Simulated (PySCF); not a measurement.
# C₅H₇F: core binding energies at several levels of theory, part 3 of 4

PySCF 2.14.0. Atoms count from 0.

## (7) Core holes by ΔSCF: HF, X2C

Job settings and geometry (Å):

```
{"job": {"kind": "xps", "xc": "HF"}, "charge": 0, "multiplicity": 1}
C      0.629087    -1.458426     0.313140
C      0.046860    -0.182636    -0.180247
C     -1.347397     0.241947    -0.484040
C     -0.518808     1.036495     0.465576
C      0.692904     1.139894    -0.381009
F      1.866451     1.315483     0.278943
H      1.548741    -1.256536     0.882061
H      0.885404    -2.131193    -0.520663
H     -0.077558    -1.987531     0.970790
H     -1.610012     0.654403    -1.470773
H     -2.135141    -0.374573    -0.036784
H     -0.669599     1.320041     1.506567
H      0.702599     1.668674    -1.348023
```

With the program's defaults for keys left out, this is: delta-SCF UKS HF, pcX-2 on the ionised atom, pcseg-1 elsewhere, spin-free X2C.

Log:

```text
ground state, core basis on atom 0 (C), 150 functions
  cycle   1  E = -292.75908701  |g| = 5.75e-01
  cycle   2  E = -292.83574349  |g| = 3.01e-01
  cycle   3  E = -292.85291809  |g| = 7.12e-02
  cycle   4  E = -292.85443776  |g| = 1.43e-02
  cycle   5  E = -292.85449674  |g| = 3.27e-03
  cycle   6  E = -292.85450212  |g| = 9.67e-04
  cycle   7  E = -292.85450265  |g| = 3.25e-04
  E(ground) = -292.85450265 Eh
hole in C 1s of atom 0
  cycle   1  E = -281.61595072  |g| = 1.49e+00
  cycle   2  E = -281.97270239  |g| = 7.48e-01
  cycle   3  E = -282.15751059  |g| = 1.11e-01
  cycle   4  E = -282.16265215  |g| = 2.87e-02
  cycle   5  E = -282.16324429  |g| = 1.58e-02
  cycle   6  E = -282.16368685  |g| = 8.41e-03
  cycle   7  E = -282.16385884  |g| = 3.07e-03
  cycle   8  E = -282.16387667  |g| = 9.62e-04
  cycle   9  E = -282.16387844  |g| = 4.44e-04
  E(ion) = -282.16387844 Eh   <S^2> = 0.7848   hole on atom = 1.000   binding energy = 290.907 eV
ground state, core basis on atom 1 (C), 150 functions
  cycle   1  E = -292.86253206  |g| = 3.32e-02
  cycle   2  E = -292.86268233  |g| = 6.81e-03
  cycle   3  E = -292.86269321  |g| = 3.57e-03
  cycle   4  E = -292.86269622  |g| = 4.94e-04
  E(ground) = -292.86269622 Eh
hole in C 1s of atom 1
  cycle   1  E = -281.60530496  |g| = 1.52e+00
  cycle   2  E = -281.86886127  |g| = 9.54e-01
  cycle   3  E = -282.16915150  |g| = 1.43e-01
  cycle   4  E = -282.17817391  |g| = 3.23e-02
  cycle   5  E = -282.17899834  |g| = 1.77e-02
  cycle   6  E = -282.17951335  |g| = 1.09e-02
  cycle   7  E = -282.17987696  |g| = 4.78e-03
  cycle   8  E = -282.17994494  |g| = 2.36e-03
  cycle   9  E = -282.17995774  |g| = 1.01e-03
  cycle  10  E = -282.17996054  |g| = 4.98e-04
  E(ion) = -282.17996054 Eh   <S^2> = 0.8018   hole on atom = 1.000   binding energy = 290.692 eV
ground state, core basis on atom 2 (C), 150 functions
  cycle   1  E = -292.85805692  |g| = 2.98e-02
  cycle   2  E = -292.85818010  |g| = 8.58e-03
  cycle   3  E = -292.85819607  |g| = 3.79e-03
  cycle   4  E = -292.85819969  |g| = 4.64e-04
  E(ground) = -292.85819969 Eh
hole in C 1s of atom 2
  cycle   1  E = -281.60259037  |g| = 1.50e+00
  cycle   2  E = -281.93649441  |g| = 8.15e-01
  cycle   3  E = -282.15439831  |g| = 1.18e-01
  cycle   4  E = -282.16046223  |g| = 2.66e-02
  cycle   5  E = -282.16110286  |g| = 1.59e-02
  cycle   6  E = -282.16156992  |g| = 8.71e-03
  cycle   7  E = -282.16177163  |g| = 3.35e-03
  cycle   8  E = -282.16179515  |g| = 1.31e-03
  cycle   9  E = -282.16179810  |g| = 4.19e-04
  E(ion) = -282.16179810 Eh   <S^2> = 0.7898   hole on atom = 1.000   binding energy = 291.064 eV
ground state, core basis on atom 3 (C), 150 functions
  cycle   1  E = -292.86114893  |g| = 3.06e-02
  cycle   2  E = -292.86127191  |g| = 5.82e-03
  cycle   3  E = -292.86128040  |g| = 2.93e-03
  cycle   4  E = -292.86128251  |g| = 4.19e-04
  E(ground) = -292.86128251 Eh
hole in C 1s of atom 3
  cycle   1  E = -281.61080686  |g| = 1.51e+00
  cycle   2  E = -281.90488703  |g| = 9.05e-01
  cycle   3  E = -282.17403862  |g| = 1.33e-01
  cycle   4  E = -282.18169887  |g| = 3.08e-02
  cycle   5  E = -282.18244727  |g| = 1.72e-02
  cycle   6  E = -282.18293073  |g| = 1.03e-02
  cycle   7  E = -282.18322347  |g| = 4.35e-03
  cycle   8  E = -282.18327545  |g| = 1.86e-03
  cycle   9  E = -282.18328306  |g| = 7.95e-04
  cycle  10  E = -282.18328439  |g| = 4.12e-04
  E(ion) = -282.18328439 Eh   <S^2> = 0.7964   hole on atom = 1.000   binding energy = 290.563 eV
ground state, core basis on atom 4 (C), 150 functions
  cycle   1  E = -292.86327834  |g| = 3.50e-02
  cycle   2  E = -292.86345516  |g| = 8.41e-03
  cycle   3  E = -292.86347082  |g| = 3.74e-03
  cycle   4  E = -292.86347428  |g| = 5.03e-04
  cycle   5  E = -292.86347443  |g| = 1.88e-04
  E(ground) = -292.86347443 Eh
hole in C 1s of atom 4
  cycle   1  E = -281.53292028  |g| = 1.50e+00
  cycle   2  E = -281.83675514  |g| = 8.79e-01
  cycle   3  E = -282.07852089  |g| = 1.53e-01
  cycle   4  E = -282.08761478  |g| = 4.35e-02
  cycle   5  E = -282.08866645  |g| = 1.97e-02
  cycle   6  E = -282.08928594  |g| = 1.22e-02
  cycle   7  E = -282.08965548  |g| = 6.47e-03
  cycle   8  E = -282.08977278  |g| = 2.71e-03
  cycle   9  E = -282.08979070  |g| = 1.07e-03
  cycle  10  E = -282.08979279  |g| = 5.84e-04
  cycle  11  E = -282.08979346  |g| = 2.91e-04
  E(ion) = -282.08979346 Eh   <S^2> = 0.7998   hole on atom = 1.000   binding energy = 293.167 eV
ground state, core basis on atom 5 (F), 150 functions
  cycle   1  E = -292.91015710  |g| = 3.99e-02
  cycle   2  E = -292.91026755  |g| = 9.75e-03
  cycle   3  E = -292.91028170  |g| = 5.22e-03
  cycle   4  E = -292.91028612  |g| = 6.86e-04
  cycle   5  E = -292.91028639  |g| = 1.98e-04
  E(ground) = -292.91028639 Eh
hole in F 1s of atom 5
  cycle   1  E = -266.59888435  |g| = 2.56e+00
  cycle   2  E = -267.26585808  |g| = 1.17e+00
  cycle   3  E = -267.49007703  |g| = 8.69e-02
  cycle   4  E = -267.49214668  |g| = 2.17e-02
  cycle   5  E = -267.49240503  |g| = 1.07e-02
  cycle   6  E = -267.49248899  |g| = 3.06e-03
  cycle   7  E = -267.49249713  |g| = 9.24e-04
  cycle   8  E = -267.49249787  |g| = 3.80e-04
  E(ion) = -267.49249787 Eh   <S^2> = 0.7614   hole on atom = 1.000   binding energy = 691.653 eV
```

Wall time 24 s (1 thread of Arm Neoverse V2, shared host); peak memory 0.59 GiB.

The holes in one table. −ε is the ground-state orbital energy:

```tsv
hole	stands for	environment	ΔSCF (eV)	−ε (eV)	⟨S²⟩
C1s on C0	C0	methyl carbon	290.91	305.8	0.785
C1s on C1	C1	three-membered-ring carbon	290.69	306.3	0.802
C1s on C2	C2	three-membered-ring carbon	291.06	306.3	0.790
C1s on C3	C3	three-membered-ring carbon	290.56	306.1	0.796
C1s on C4	C4	three-membered-ring carbon bearing a halogen	293.17	308.3	0.800
F1s on F5	F5	fluorine on an sp3 carbon	691.65	716.0	0.761
```

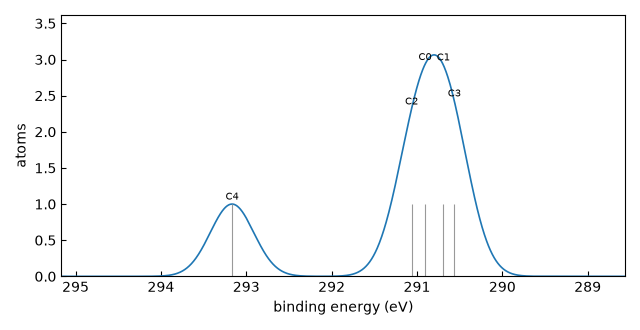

The C1s photoelectron lines, weighted by the number of atoms. Lines are broadened to a width of 0.60 eV (Gaussian).

## (8) X-ray photoelectron lines: SCAN, X2C

Settings changed since step 7:

```diff
@@ -1,2 +1,2 @@
-{"job": {"kind": "xps", "xc": "HF"}, "charge": 0, "multiplicity": 1}
+{"job": {"kind": "xps", "basis": "pcX-1"}, "charge": 0, "multiplicity": 1}
 C      0.629087    -1.458426     0.313140
```

Method: delta-SCF UKS SCAN, pcX-1 on the ionised atom, pcseg-1 elsewhere, spin-free X2C.

Log:

```text
ground state, core basis on atom 0 (C), 129 functions
  cycle   1  E = -294.41966979  |g| = 5.14e-01
  cycle   2  E = -294.37508701  |g| = 7.08e-01
  cycle   3  E = -294.47650418  |g| = 7.93e-02
  cycle   4  E = -294.47752470  |g| = 3.62e-02
  cycle   5  E = -294.47779927  |g| = 8.13e-03
  cycle   6  E = -294.47781310  |g| = 3.27e-03
  cycle   7  E = -294.47781438  |g| = 4.41e-04
  E(ground) = -294.48450482 Eh
hole in C 1s of atom 0
  cycle   1  E = -283.23063704  |g| = 1.50e+00
  cycle   2  E = -282.57646445  |g| = 1.78e+00
  cycle   3  E = -283.70657255  |g| = 4.11e-01
  cycle   4  E = -283.74987205  |g| = 2.60e-01
  cycle   5  E = -283.78326748  |g| = 4.56e-02
  cycle   6  E = -283.78405319  |g| = 1.74e-02
  cycle   7  E = -283.78420648  |g| = 3.03e-03
  cycle   8  E = -283.78421526  |g| = 1.34e-03
  cycle   9  E = -283.78421759  |g| = 1.13e-03
  cycle  10  E = -283.78421856  |g| = 4.47e-04
  E(ion) = -283.78997216 Eh   <S^2> = 0.7674   hole on atom = 1.000   binding energy = 291.013 eV
ground state, core basis on atom 1 (C), 129 functions
  cycle   1  E = -294.47834409  |g| = 4.40e-02
  cycle   2  E = -294.47810488  |g| = 5.19e-02
  cycle   3  E = -294.47874905  |g| = 5.77e-03
  cycle   4  E = -294.47874919  |g| = 4.90e-03
  cycle   5  E = -294.47875668  |g| = 5.99e-04
  cycle   6  E = -294.47875700  |g| = 1.66e-04
  E(ground) = -294.48607503 Eh
hole in C 1s of atom 1
  cycle   1  E = -283.20987004  |g| = 1.53e+00
  cycle   2  E = -282.08373776  |g| = 2.14e+00
  cycle   3  E = -283.69897916  |g| = 4.60e-01
  cycle   4  E = -283.76387319  |g| = 2.41e-01
  cycle   5  E = -283.78299095  |g| = 8.00e-02
  cycle   6  E = -283.78516827  |g| = 2.12e-02
  cycle   7  E = -283.78537308  |g| = 7.02e-03
  cycle   8  E = -283.78540765  |g| = 3.24e-03
  cycle   9  E = -283.78541791  |g| = 1.64e-03
  cycle  10  E = -283.78542007  |g| = 5.70e-04
  cycle  11  E = -283.78542039  |g| = 2.48e-04
  E(ion) = -283.79213928 Eh   <S^2> = 0.7756   hole on atom = 1.000   binding energy = 290.997 eV
ground state, core basis on atom 2 (C), 129 functions
  cycle   1  E = -294.47771739  |g| = 3.97e-02
  cycle   2  E = -294.47727739  |g| = 5.65e-02
  cycle   3  E = -294.47803536  |g| = 6.16e-03
  cycle   4  E = -294.47804075  |g| = 4.44e-03
  cycle   5  E = -294.47804651  |g| = 6.88e-04
  cycle   6  E = -294.47804583  |g| = 1.59e-04
  E(ground) = -294.48493374 Eh
hole in C 1s of atom 2
  cycle   1  E = -283.21596953  |g| = 1.51e+00
  cycle   2  E = -282.42959097  |g| = 1.89e+00
  cycle   3  E = -283.70942091  |g| = 4.14e-01
  cycle   4  E = -283.75806560  |g| = 2.44e-01
  cycle   5  E = -283.77723193  |g| = 6.79e-02
  cycle   6  E = -283.77861562  |g| = 2.35e-02
  cycle   7  E = -283.77888687  |g| = 3.71e-03
  cycle   8  E = -283.77889930  |g| = 2.04e-03
  cycle   9  E = -283.77890296  |g| = 1.08e-03
  cycle  10  E = -283.77890411  |g| = 4.01e-04
  E(ion) = -283.78531611 Eh   <S^2> = 0.7693   hole on atom = 1.000   binding energy = 291.151 eV
ground state, core basis on atom 3 (C), 129 functions
  cycle   1  E = -294.47811415  |g| = 4.44e-02
  cycle   2  E = -294.47758939  |g| = 6.19e-02
  cycle   3  E = -294.47852960  |g| = 6.52e-03
  cycle   4  E = -294.47853615  |g| = 4.64e-03
  cycle   5  E = -294.47854275  |g| = 7.75e-04
  cycle   6  E = -294.47854222  |g| = 1.88e-04
  E(ground) = -294.48590123 Eh
hole in C 1s of atom 3
  cycle   1  E = -283.21805196  |g| = 1.52e+00
  cycle   2  E = -282.20388918  |g| = 2.05e+00
  cycle   3  E = -283.71306835  |g| = 4.41e-01
  cycle   4  E = -283.77227515  |g| = 2.41e-01
  cycle   5  E = -283.79018117  |g| = 8.01e-02
  cycle   6  E = -283.79234370  |g| = 2.00e-02
  cycle   7  E = -283.79253907  |g| = 6.43e-03
  cycle   8  E = -283.79256443  |g| = 3.51e-03
  cycle   9  E = -283.79257413  |g| = 1.41e-03
  cycle  10  E = -283.79257601  |g| = 5.30e-04
  cycle  11  E = -283.79257619  |g| = 1.54e-04
  E(ion) = -283.79887994 Eh   <S^2> = 0.7729   hole on atom = 1.000   binding energy = 290.809 eV
ground state, core basis on atom 4 (C), 129 functions
  cycle   1  E = -294.47755371  |g| = 4.20e-02
  cycle   2  E = -294.47705240  |g| = 6.08e-02
  cycle   3  E = -294.47790272  |g| = 6.00e-03
  cycle   4  E = -294.47790491  |g| = 4.47e-03
  cycle   5  E = -294.47791133  |g| = 6.67e-04
  cycle   6  E = -294.47791072  |g| = 1.36e-04
  E(ground) = -294.48433383 Eh
hole in C 1s of atom 4
  cycle   1  E = -283.14757814  |g| = 1.51e+00
  cycle   2  E = -281.26393390  |g| = 2.43e+00
  cycle   3  E = -283.56172371  |g| = 5.64e-01
  cycle   4  E = -283.64060851  |g| = 4.14e-01
  cycle   5  E = -283.70172768  |g| = 1.03e-01
  cycle   6  E = -283.70516368  |g| = 2.89e-02
  cycle   7  E = -283.70556987  |g| = 5.68e-03
  cycle   8  E = -283.70559562  |g| = 3.02e-03
  cycle   9  E = -283.70560005  |g| = 2.40e-03
  cycle  10  E = -283.70560330  |g| = 8.07e-04
  cycle  11  E = -283.70560379  |g| = 3.33e-04
  E(ion) = -283.71250180 Eh   <S^2> = 0.7718   hole on atom = 1.000   binding energy = 293.116 eV
ground state, core basis on atom 5 (F), 129 functions
  cycle   1  E = -294.47476144  |g| = 4.40e-02
  cycle   2  E = -294.47451538  |g| = 4.63e-02
  cycle   3  E = -294.47500013  |g| = 1.18e-02
  cycle   4  E = -294.47502268  |g| = 4.65e-03
  cycle   5  E = -294.47502643  |g| = 7.45e-04
  cycle   6  E = -294.47502551  |g| = 2.07e-04
  E(ground) = -294.48387363 Eh
hole in F 1s of atom 5
  cycle   1  E = -268.13945209  |g| = 2.57e+00
  cycle   2  E = -267.51083125  |g| = 2.34e+00
  cycle   3  E = -268.74921164  |g| = 7.29e-01
  cycle   4  E = -268.94912031  |g| = 3.65e-01
  cycle   5  E = -269.01233783  |g| = 5.68e-02
  cycle   6  E = -269.01356579  |g| = 1.83e-02
  cycle   7  E = -269.01371031  |g| = 7.24e-03
  cycle   8  E = -269.01373274  |g| = 3.03e-03
  cycle   9  E = -269.01373743  |g| = 7.52e-04
  cycle  10  E = -269.01373670  |g| = 2.38e-04
  E(ion) = -269.02818982 Eh   <S^2> = 0.7564   hole on atom = 1.000   binding energy = 692.684 eV
```

It took 36 s on 1 thread of Arm Neoverse V2, shared host; peak memory 0.59 GiB.

The holes in one table. −ε is the ground-state orbital energy:

```tsv
hole	stands for	environment	ΔSCF (eV)	−ε (eV)	⟨S²⟩
C1s on C0	C0	methyl carbon	291.01	273.7	0.767
C1s on C1	C1	three-membered-ring carbon	291.00	274.3	0.776
C1s on C2	C2	three-membered-ring carbon	291.15	274.1	0.769
C1s on C3	C3	three-membered-ring carbon	290.81	274.1	0.773
C1s on C4	C4	three-membered-ring carbon bearing a halogen	293.12	275.9	0.772
F1s on F5	F5	fluorine on an sp3 carbon	692.68	666.1	0.756
```

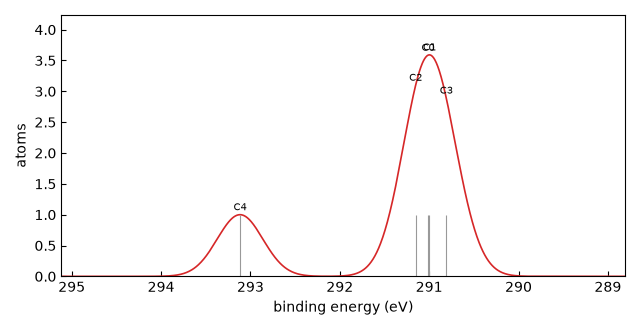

The C1s photoelectron lines, weighted by the number of atoms. Lines are broadened to a width of 0.60 eV (Gaussian).

(Part 3 of 4 ends here.)
